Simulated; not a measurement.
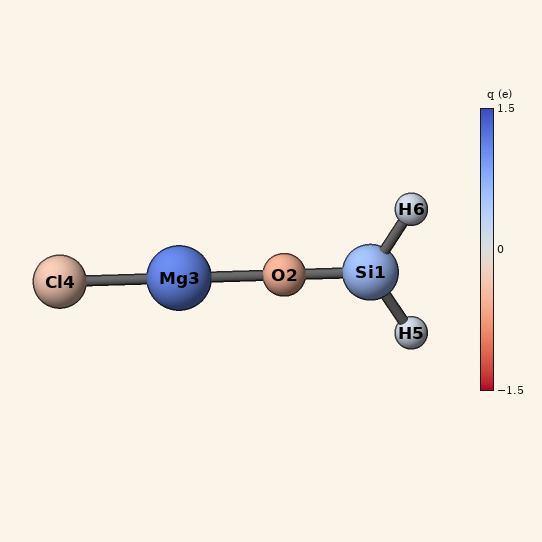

Atoms are coloured by their Mulliken charges. State: charge +1, singlet. The geometry was computed by an optimisation with PBE0-D4/def2-TZVP. No frequency run is at hand to confirm it as a minimum. Properties computed with RKS PBE0-D4/def2-TZVP.

List the Mulliken charges.

| atom | value (e) |
| --- | --- |
| Si1 | 0.57 |
| O2 | −0.53 |
| Mg3 | 1.06 |
| Cl4 | −0.33 |
| H5 | 0.12 |
| H6 | 0.12 |

Mulliken values depend strongly on the basis set and can even reverse the polarity of a bond.

A run of the PBE0-D4/def2-TZVP relaxation behind this (6 atoms in its input) took 27 s of wall time on 2 threads of Intel Xeon Platinum 8259CL. The host was shared with other jobs. The program was a development build.
